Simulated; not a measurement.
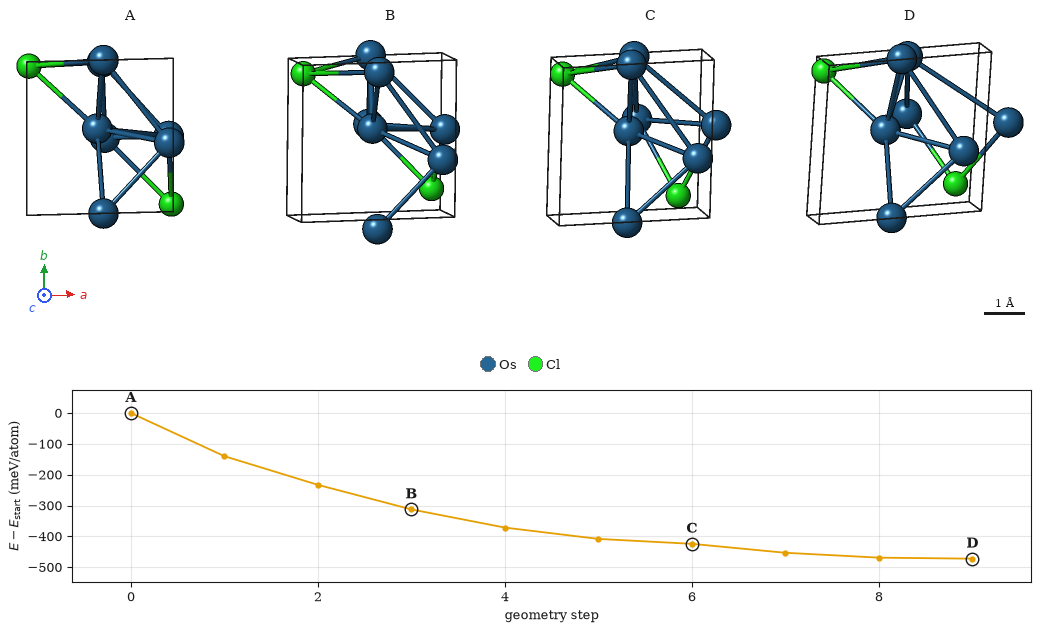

Frames of a relaxation of solid Os3Cl (built on the Cu3Au (L1_2)_221 type) (coarse preliminary run), marked on the history of the run. Style: ball-and-stick. Shown: the cell of the calculation, along the c axis.

The calculation used DFT PBE, scalar-relativistic, plane waves, PAW. Set-up: plane-wave cutoff 420 eV; k-point mesh 6 × 6 × 4; occupations gaussian; smearing width 0.1 eV; no spin polarisation; cell and atoms relaxed; force threshold 0.015 eV/Å; at most 120 steps.

> What happens along the run?

The run was cut off at its time limit before the relaxation converged, so the last structure is only a point on the way. The largest move relative to the cell is that of an Os atom, 0.93 Å roughly along +a. Largest moves by element: Os 0.93 Å, Cl 0.60 Å. Cell: a 3.741 → 4.167 Å (+11.4 %), b 3.917 → 4.070 Å (+3.9 %), c 7.998 → 7.979 Å (−0.2 %), α 90.2° → 93.3°, β 89.7° → 85.6°, γ 88.6° → 81.6°. Volume +13.7 %. Some distances before and after: Os–Os 2.659 → 3.735 Å, Os–Os 2.901 → 3.977 Å, Cl–Os 2.714 → 3.682 Å, Os–Os 2.362 → 3.304 Å. Near contacts open: Os–Os (2.36 → 3.30 Å), Os–Os (2.66 → 3.74 Å), Os–Os (2.75 → 3.67 Å), Os–Os (2.90 → 3.98 Å). Bond angles that change, for instance: Os–Cl–Os 122.8° → 169.5°, Os–Cl–Os 123.5° → 165.9°, Os–Cl–Os 63.7° → 104.5°. The space group stays P1 (No. 1). The energy falls by 472 meV per atom in 9 geometry steps. Largest force component: 2.5 eV/Å at the start, 0.86 eV/Å at the end. The pressure goes from 15.39 to 0.00 GPa. From step 0 to 3: an Os atom moves most (0.43 Å), volume +7.5 %, energy −313 meV per atom. From step 3 to 6: a Cl atom moves most (0.52 Å), volume +2.0 %, energy −112 meV per atom. From step 6 to 9: an Os atom moves most (0.44 Å), volume +3.7 %, energy −48.1 meV per atom.

Cost: the PBE cell relaxation behind this (8 atoms in its input) was stopped at its time limit after 13 min of wall time on one thread of Intel Xeon Platinum 8259CL (Skylake/Cascade Lake), with a peak memory of 0.71 GiB. Command: `dft run input.yaml --threads 1 --pin off --max-ram 2560MiB --backend cpu --events-out ev --progress --plain --runs-dir out`. The host was shared, so the time is rough. The program was a development build.
